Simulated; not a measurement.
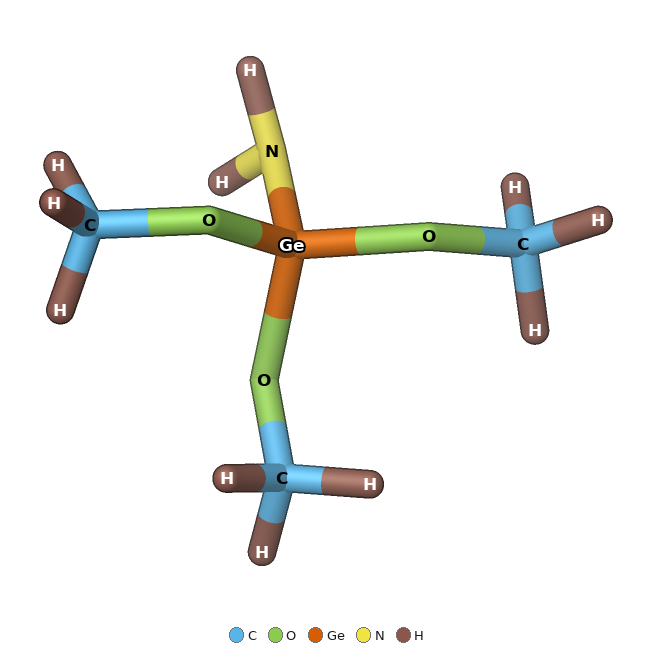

The structure as it stands in the input.

The calculation was set up as follows.

```yaml
crystal:
  periodic: [false, false, false]
  atoms:
    - {symbol: C, position_ang: [-0.550296, -1.390623, 1.762362]}
    - {symbol: O, position_ang: [-1.054601, -0.732682, 0.619177]}
    - {symbol: Ge, position_ang: [0.044456, 0.235646, -0.366321]}
    - {symbol: N, position_ang: [-0.981503, 0.726024, -1.773442]}
    - {symbol: O, position_ang: [0.776152, 1.534539, 0.572566]}
    - {symbol: C, position_ang: [-0.069347, 2.470334, 1.202477]}
    - {symbol: O, position_ang: [1.467459, -0.666378, -0.854783]}
    - {symbol: C, position_ang: [1.310250, -1.762896, -1.731496]}
    - {symbol: H, position_ang: [0.253862, -2.090969, 1.510214]}
    - {symbol: H, position_ang: [-0.165085, -0.682848, 2.505419]}
    - {symbol: H, position_ang: [-1.370648, -1.952923, 2.213223]}
    - {symbol: H, position_ang: [-1.974144, 0.708668, -1.592971]}
    - {symbol: H, position_ang: [-0.719812, 1.577380, -2.246396]}
    - {symbol: H, position_ang: [0.562735, 3.219420, 1.684039]}
    - {symbol: H, position_ang: [-0.699737, 2.005164, 1.969906]}
    - {symbol: H, position_ang: [-0.725249, 2.984431, 0.488216]}
    - {symbol: H, position_ang: [2.304816, -2.062701, -2.068054]}
    - {symbol: H, position_ang: [0.706172, -1.505691, -2.608315]}
    - {symbol: H, position_ang: [0.842922, -2.618296, -1.229420]}
basis:
  gaussian: {orbitals: "6-31G*"}
hamiltonian: {xc: {name: PBE}, dispersion: d3bj}
md: {timestep: 2 fs, n_steps: 30, ensemble: nvt_langevin, temperature: 1500, initial_velocities: maxwell_boltzmann, friction: 0.01, seed: 228}
```

It was started with:

```sh
dft run in.yaml --threads 4 --pin off --events-out ev --progress --plain --max-ram 66560MiB --backend cpu
```

What the program printed (its end):

```
mean field -67410.09894672 eV, -2477.2754440860 hartree, gradient 1.9e-5 eV, S^2 0.000000; 0 other end points of the search recorded, 0 dependent functions left out
the calculation of the forces begins
reference -67410.09898448 eV, -2477.2754454733 hartree; 46, 46 occupied and 116, 116 virtual orbitals, 1941 factors
1941 factors; their error is unknown
mean field -67410.09894672 eV, -2477.2754440860 hartree, gradient 2.0e-5 eV, S^2 0.000000; 1 other end points of the search recorded, 0 dependent functions left out
the calculation of the forces begins
reference -67410.09898448 eV, -2477.2754454733 hartree; 46, 46 occupied and 116, 116 virtual orbitals, 1941 factors
md step    30: t =    60.00 fs  T =  1225.5 K  F+E_penalty+E_count = -67410.51631056 eV  E_kin = 3.009854 eV  (33 SCF iters, 5 dispersion substeps)
Total energy: -67410.51634831 eV, -2477.2907833113 hartree
Atom 0 at    -0.685007    -1.553534     1.813575 Å, force     2.016699     0.156167     1.096134 eV/Å
Atom 1 at    -0.970014    -0.645730     0.854302 Å, force    -1.124280     2.690843    -2.555307 eV/Å
Atom 2 at     0.045464     0.377259    -0.347609 Å, force    -2.510996    -1.860694     0.774862 eV/Å
Atom 3 at    -1.569005     0.517110    -1.310560 Å, force     2.223927     0.989153    -2.625501 eV/Å
Atom 4 at     0.954458     1.502421     0.595496 Å, force     0.417691     2.023083     2.316330 eV/Å
Atom 5 at     0.393060     1.992318     1.896868 Å, force    -0.042657     0.727517    -1.059543 eV/Å
Atom 6 at     1.444151    -0.560632    -0.906479 Å, force    -0.769333    -0.235107    -0.908418 eV/Å
Atom 7 at     0.982604    -1.595587    -1.834691 Å, force     3.029225    -0.224583    -0.081533 eV/Å
Atom 8 at     0.435426    -1.352798     2.083437 Å, force    -1.514138    -0.959408     0.697520 eV/Å
Atom 9 at    -1.441493    -1.416648     2.660210 Å, force     1.066643    -0.380792    -0.361827 eV/Å
Atom 10 at    -0.781978    -2.539394     1.345442 Å, force     0.079058    -0.799730     0.499631 eV/Å
Atom 11 at    -2.258606     0.355728    -0.631574 Å, force    -1.568222    -0.237876     1.111541 eV/Å
Atom 12 at    -1.848777     1.060251    -2.181736 Å, force     0.700378    -0.610774     1.720761 eV/Å
Atom 13 at     1.142101     1.855228     2.729623 Å, force    -0.382634    -0.083509    -0.815574 eV/Å
Atom 14 at    -0.550150     1.437998     2.125132 Å, force     0.445378     0.281284     0.028651 eV/Å
Atom 15 at     0.174438     3.119586     1.784017 Å, force     0.225026    -1.382326     0.186292 eV/Å
Atom 16 at     1.905970    -2.325287    -1.796581 Å, force    -2.114787     0.365354     0.104513 eV/Å
Atom 17 at     1.061883    -1.197071    -2.867023 Å, force    -0.590508    -0.036867     0.037400 eV/Å
Atom 18 at    -0.032765    -1.955322    -1.579202 Å, force     0.413531    -0.421734    -0.165933 eV/Å
Dipole moment:    -0.374658     0.099967    -0.134143 e Å
```

The calculation finished and met its thresholds.

The calculation behind this (19 atoms in its input) needed 1.7 min (wall time) on 4 threads of AMD EPYC 7R13. The host was shared, and the program was a development build.
